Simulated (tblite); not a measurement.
**Polarizability calculation, with input and output: CH9ClSi3**

CH9ClSi3, computed with GFN2-xTB, R-SCC (tblite 0.8.0).

The geometry: force field.

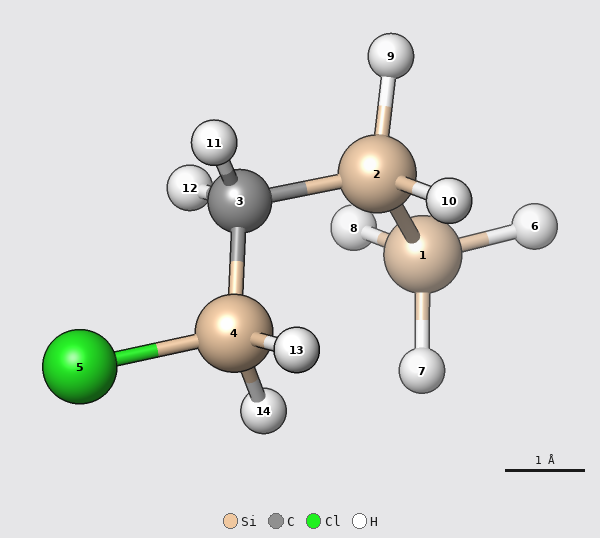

The structure as given in the input (ball-and-stick view, seen at a tilt; atoms are numbered from 1 in the order of the input). Bond lengths as drawn: Cl–Si 2.07 Å, C–H 1.06 to 1.13 Å, C–Si 1.85 Å, H–Si 1.39 to 1.55 Å and Si–Si 2.25 Å.

### Input (calc.py)
```python
"""GFN2-xTB finite-field polarizability"""
import json
import numpy as np
from tblite.interface import Calculator
from tblite.library import ffi

symbols = ["Si", "Si", "C", "Si", "Cl", "H", "H", "H", "H", "H", "H", "H", "H", "H"]
numbers = np.array([14, 14, 6, 14, 17, 1, 1, 1, 1, 1, 1, 1, 1, 1])
positions = np.array([  # bohr
    [-2.874084, 3.018082, 0.546320],
    [0.764583, 1.235881, 1.828499],
    [0.871164, -2.133312, 0.937115],
    [1.721729, -2.313970, -2.458723],
    [1.756689, -6.078682, -3.508843],
    [-3.133922, 5.780672, 1.444885],
    [-3.027530, 3.109166, -2.274852],
    [-5.075804, 1.663526, 1.491750],
    [0.913116, 1.458491, 4.710898],
    [2.998050, 2.653175, 0.882880],
    [2.427164, -3.062868, 2.067738],
    [-0.790094, -3.094049, 1.483624],
    [3.952740, -1.131757, -3.166236],
    [-0.528178, -1.159347, -3.930252],
])

def dipole(field):
    xtb = Calculator("GFN2-xTB", numbers, positions, charge=0, uhf=0)
    xtb.set("verbosity", 0)
    xtb.set("accuracy", 0.01)
    xtb.add("electric-field", ffi.new("double[3]", list(field)))
    return xtb.singlepoint()

F = 0.03  # field step, atomic units
wfn = dipole([0.0, 0.0, 0.0])
alpha = np.array([(dipole(F * v).get('dipole') - dipole(-F * v).get('dipole')) / (2 * F) for v in np.eye(3)])
print(f"E = {wfn.get('energy'):.8f} Eh")
print("polarizability tensor (bohr^3)")
for row in alpha:
    print("".join(f"{v:12.4f}" for v in row))
w = np.linalg.eigvalsh((alpha + alpha.T) / 2)
print("principal values", np.round(w, 3), " isotropic %.3f" % w.mean())
out = {k: np.asarray(wfn.get(k)).tolist() for k in ("energy", "gradient", "charges", "dipole", "orbital-energies", "orbital-occupations")}
out.update(symbols=symbols, positions=(positions * 0.529177210903).tolist(), alpha=alpha.tolist())
json.dump(out, open("results.json", "w"))
```

Machine: 1 thread of Intel Xeon @ 2.50GHz (Skylake/Cascade Lake), 189 GiB of memory available, shared host.

Launch command:
```bash
python calc.py
```

### What the program printed
```
E = -16.47791386 Eh
polarizability tensor (bohr^3)
    119.1782    -16.9193     -2.0924
    -17.4194    163.1344     24.8591
     -2.2089     25.1894    123.0547
principal values [107.245 118.482 179.639]  isotropic 135.122
```

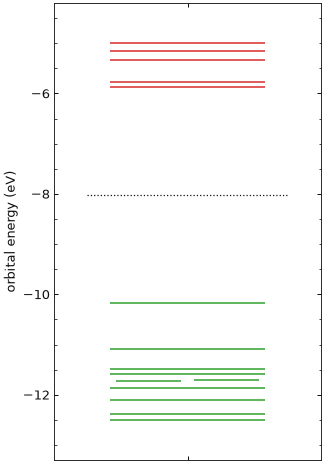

Orbital energies near the frontier; the dotted line parts filled from empty levels, and levels within 0.02 eV of each other stand side by side. Highest filled −10.17 eV, lowest empty −5.87 eV, 4.30 eV apart.

### Summary

```tsv
quantity	value
outcome	converged
total energy	−16.477914 hartree
basis functions	49
largest force	3.117 eV/Å
HOMO	−10.17 eV
LUMO	−5.87 eV
dipole moment	1.62 D
peak memory	0.11 GiB
```

Settings noted for this run: displacement. These settings are looser than, or depart from, a standard set-up, so the numbers are not reference values for this system.

Run time: the tblite run behind this (14 atoms in its input) took 0.45 s on one thread of Intel Xeon at 2.5 GHz (Skylake/Cascade Lake). The machine was shared, so the time is rough.
